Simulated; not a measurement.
# Black phosphorene bilayer from above and from the side

Black phosphorene bilayer; a = 4.345 Å and b = 3.301 Å in the plane. This is the relaxed structure, by PBE with D3(BJ) dispersion.

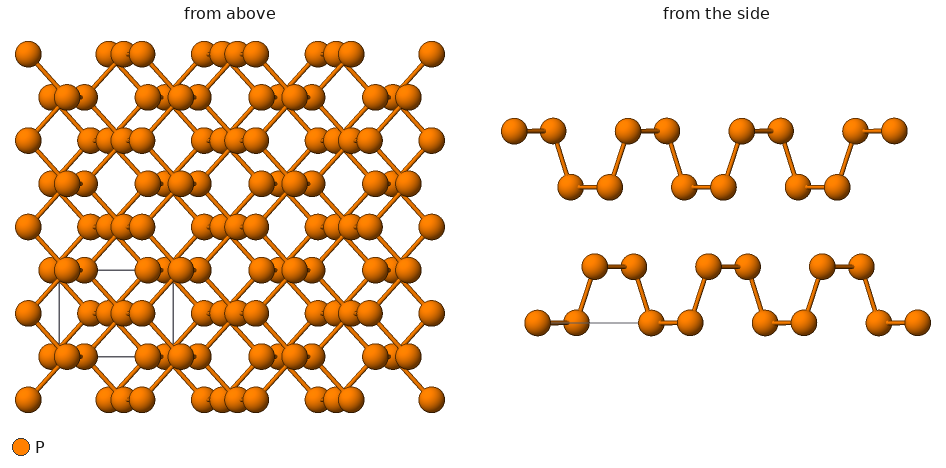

Two layers lie on one another. The gap between them, from the highest nuclei of one to the lowest of the next, measures 3.03 Å, and no bonds cross it. The closest atoms on its two sides are 3.08 Å apart. Around each P lie three P, 2.22–2.26 Å away.

The run (cell relaxation, PBE-D3(BJ), P, 8 atoms, k-mesh 8×10×1, cutoff 420 eV) took 14 min on 2 threads of Arm Neoverse N1, shared host.
